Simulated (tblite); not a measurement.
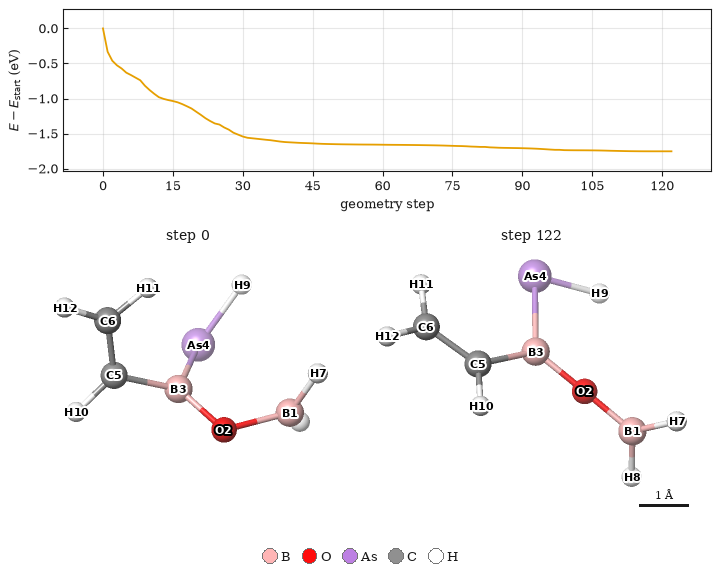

First and last geometry of a relaxation of C₂H₆AsB₂O (multiplicity 2), with the history of the run. Style: ball-and-stick. Shown at a tilt.

Computed with tblite 0.8.0, GFN2-xTB geometry optimisation, gas phase. 

What do the curves and the structures tell?

Answer. It converged. Over 122 geometry steps the energy falls by 1.753 eV. H11 moves most after the best rigid fit: 1.69 Å. By element the largest moves are H 1.69 Å, As 1.56 Å, O 1.05 Å, B 0.83 Å, C 0.59 Å. Among the contacts that change: B1–As4 3.129 → 4.027 Å, B1–O2 1.478 → 1.294 Å, O2–B3 1.446 → 1.313 Å, As4–H9 1.595 → 1.516 Å. Among the angles between lasting bonds that change: B1–O2–B3 109.1° → 179.2°, B3–As4–H9 104.1° → 93.3°, B3–C5–C6 118.8° → 124.6°. Among other motions, groups turn about B3–As4 by about 80°, B3–C5 by about 75°. The run took 0.68 s on 1 thread of Arm Neoverse V1, on a shared host.
